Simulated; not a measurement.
**Single-point calculation, with input and output: GaN**

The run: single-point calculation of GaN (2 atoms in the cell). Method and program: DFT, PBE, PAW with the program's default frozen-core files, scalar-relativistic, no spin polarisation.

Its volume is 0.78 times that of the source entry. It belongs to a series of runs on one base structure; here: volume scaled by 0.78, to set the pressure. Figures and captions count atoms from 1; the log counts them from 0 in places.

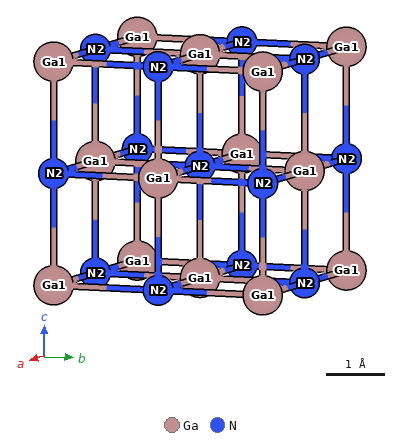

Figure 1. The structure (ball-and-stick view of the cell 4 times as large as that of the calculation, set on its symmetry axes, seen slightly off an axis; atoms are numbered from 1 in the order of the input). Near neighbours in the crystal (not all of them lie inside the picture): Ga has 6 N at 1.96 Å; N has 6 Ga at 1.96 Å.

Input
```yaml
crystal:
  lattice:
    - [0.0, 1.9646642674, 1.9646642674]
    - [1.9646642674, 0.0, 1.9646642674]
    - [1.9646642674, 1.9646642674, 0.0]
  atoms:
    - { symbol: Ga, position: [0.0, 0.0, 0.0] }
    - { symbol: "N", position: [0.5, 0.5, 0.5] }
kpoints:
  mp_grid: { grid: [17, 17, 17] }
scf:
  occupations: { method: fermi_dirac, width: 0.1 }
hamiltonian:
  xc: pbe
  pseudopotentials: { kind: paw }
output:
  forces: true
  stress: true
  eigenvalues: true
```

Hardware: 1 thread of Intel Xeon (Sapphire Rapids), 64 GiB of memory available, shared host.

Command:
```bash
dft run input.yaml --threads 1 --pin off --max-ram 3584MiB --backend cpu --events-out ev --progress --plain --runs-dir out
```

What the program printed
```
Engine: dft, x86_64-unknown-linux-gnu
Pseudopotentials: kind: paw
Pseudopotential: Ga, paw, valence charge 13, recommended cutoff 420 eV (normal), Ga.paw
Pseudopotential: N, paw, valence charge 5, recommended cutoff 420 eV (normal), N.paw
Functional definition: PBE
  parameter kappa = 0.804
  parameter beta = 0.06672455060314922
  exchange = pbe_x(kappa = kappa, mu = beta*pi^2/3)
  correlation = pbe_c(beta = beta)
Crystal: 2 atoms, lattice volume = 15.167 Å³
Basis set: ecut = 420 eV, 307 PW (Γ), exchange–correlation on 40×40×40 points (8 copies of the dense FFT grid, shifted against one another)
Bands: 13, of which v1, the nominal top of the filled ones, is band 9 counted from 1 (8 counted from 0)
Symmetry: 48 space group operations
Space group: Fm-3m (ITA 225), of the structure as read, at distance tolerance 2.5e-5 Å
k-points: 165 of 4913
Non-local potential: Ga, projectors of the file, l = 0: 2, l = 1: 2, l = 2: 3, l = 3: 1
Non-local potential: N, projectors of the file, l = 0: 2, l = 1: 2, l = 2: 1
PAW form: soft (Blöchl's): semilocal exchange-correlation on the pseudo side does not see the compensation charge
PAW one-centre angular grid: Ga, 590 points (default); XC on 64 Gauss nodes
PAW one-centre angular grid: N, 110 points (default); XC on 64 Gauss nodes
Initial density: superposition of atomic densities (neutral atoms: chi_scale 0, normalization atom), corrected by the library's trained network
Initial wavefunctions: pseudopotential atomic-orbital guess
Functional: x = pbe(κ = 0.804, μ = 0.2195149727645171), c = pbe(β = 0.06672455060314922)
SCF iter   1: F=—  HF=-4165.991731 eV  |F-HF|=—  |Δ(HF+E_count)|=         —  Δρ=3.78e-3  dr2=1.49e-3  ethr=1.77e-3  ⟨swp⟩=4.4  Hψ=10651  notcnv=0
preconditioner: auto → none  [insulator: Δε(μ)=2.164 eV  Ē_g=21.497 eV  σ=0.100 eV  W_gap=1.00  n_scr=8 (ndim 8)  ℏωp=40.5 eV  f_vac=0.000  D(μ)=0.00/eV (n_scr^D=0)  ε∞_Penn≈4.5]
SCF iter   2: F=—  HF=-4165.991305 eV  |F-HF|=—  |Δ(HF+E_count)|=   4.26e-4  Δρ=1.15e-3  dr2=6.33e-5  ethr=8.28e-6  ⟨swp⟩=2.6  Hψ=4875  notcnv=0
SCF iter   3: F=—  HF=-4165.991343 eV  |F-HF|=—  |Δ(HF+E_count)|=   3.77e-5  Δρ=5.38e-4  dr2=1.40e-5  ethr=3.52e-7  ⟨swp⟩=2.1  Hψ=3639  notcnv=0
SCF iter   4: F=—  HF=-4165.991359 eV  |F-HF|=—  |Δ(HF+E_count)|=   1.59e-5  Δρ=6.41e-5  dr2=4.27e-7  ethr=7.80e-8  ⟨swp⟩=2.6  Hψ=3702  notcnv=0
iter 5 did not close the SCF: its close was put off for the readings that it lacked (scf_convergence_deferred on its scf_iter line)
SCF iter   5: F=-4165.991359 eV  HF=-4165.991359 eV  |F-HF|=2.08e-8  |Δ(HF+E_count)|=   1.16e-7  Δρ=2.47e-5  dr2=5.06e-8  ethr=2.37e-9  ⟨swp⟩=2.0  Hψ=3508  notcnv=0
SCF iter   6: F=-4165.991359 eV  HF=-4165.991359 eV  |F-HF|=1.38e-10  |Δ(HF+E_count)|=   7.38e-9  Δρ=5.58e-6  dr2=2.85e-9  ethr=2.81e-10  ⟨swp⟩=2.5  Hψ=7966  notcnv=0
SCF 1 converged in 6 iterations: F = -4165.991359 eV  dr2 = 2.85e-9
  greatest PAW one-centre occupation: 0.998 electrons in one spin orbital (limit 2), on the Ga atom at site 0 (counted from 0), in its partial waves of l = 2
```

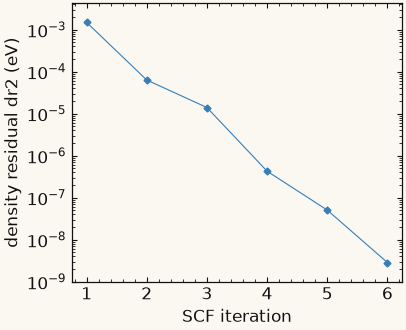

Figure 2. Convergence of the self-consistent field: density residual dr2 against the SCF iteration. The residual falls at every step.

```
SCF converged after 6 iterations
Free energy (F): -4165.991359 eV
Harris-Foulkes:  -4165.991359 eV  (|F-HF|=1.38e-10)
Internal energy: -4165.991358 eV  (E = F + TS)
E sigma→0 (E₀):  -4165.991358 eV
Entropy (-TS):   -0.000001 eV (-0.000 meV/atom)
Fermi energy:    18.744915 eV
--- Per-component energies (eV) ---
  E_band       = 117.556648
  E_kinetic    = 260.013852
  E_local      = -1479.127107  (includes V_loc(G=0)·N_el)
  E_nonlocal   = 479.311032
  E_hartree    = 720.169212
  E_xc         = -132.516988
  E_vxc        = -139.353464  (∫ρ·V_xc dr)
  E_paw        = -2124.474648  (= ΣΔE_a)
  E_vpaw       = -443.624163  (= ΣTr[D̂ρ^β])
  E_aug_tail   = 0.000004  (compensation charges beyond the density's cutoff)
  E_ewald      = -1889.366715
  E_smearing   = -0.000001  (= −TS)
  E_closure    = 0.000000  (closes the sum)
  Σ components = -4165.991359   (vs F -4165.991359, Δ=0.00e0)
--- Forces (eV/Å), atoms counted from 1 ---
  atom   1  Ga    -0.00000000     0.00000000     0.00000000
  atom   2  N      0.00000000    -0.00000000     0.00000000
  max |Σ_I F_I| component: 7.72e-30 eV/Å
--- Stress (GPa, compression-positive) ---
       91.468839      -0.000000      -0.000000
        0.000000      91.468839      -0.000000
       -0.000000      -0.000000      91.468839
  P = ⅓ Tr σ = 91.4688 GPa (914.688 kbar)
--- Band table (eV; the first three rows and the last of 165) ---
  k-point 0: bands = ["-2.2469", "3.3554", "3.3554", "3.3554", "3.5214", "3.5214", "16.6771", "16.6771", "16.6771", "22.5201", "33.4115", "33.4115", "33.4115"]
  k-point 1: bands = ["-2.1635", "3.3481", "3.3625", "3.3625", "3.5099", "3.5099", "16.2828", "16.6961", "16.6961", "22.8151", "31.9696", "33.3619", "33.3619"]
  k-point 2: bands = ["-1.9155", "3.3266", "3.3700", "3.3700", "3.4899", "3.4899", "15.2936", "16.7503", "16.7503", "23.4792", "30.4168", "32.9537", "32.9537"]
  k-point 164: bands = ["0.8856", "3.2606", "3.2930", "3.3565", "3.8478", "6.5848", "10.5268", "11.0589", "12.5304", "24.4993", "28.8813", "28.9735", "30.1529"]
```

Key numbers

```tsv
quantity	value
outcome	converged
space group (tolerance 0.01 Å)	Fm-3m (225)
electrons treated	18
free energy	−4165.9914 eV
Fermi energy	18.745 eV
pressure	91.47 GPa
largest force (length of the vector)	under 0.001 eV/Å
wall time	1.6 s
peak memory	0.36 GiB
```

Remarks

The cell is under a pressure of 91 GPa at this level, so it is not at its equilibrium volume.
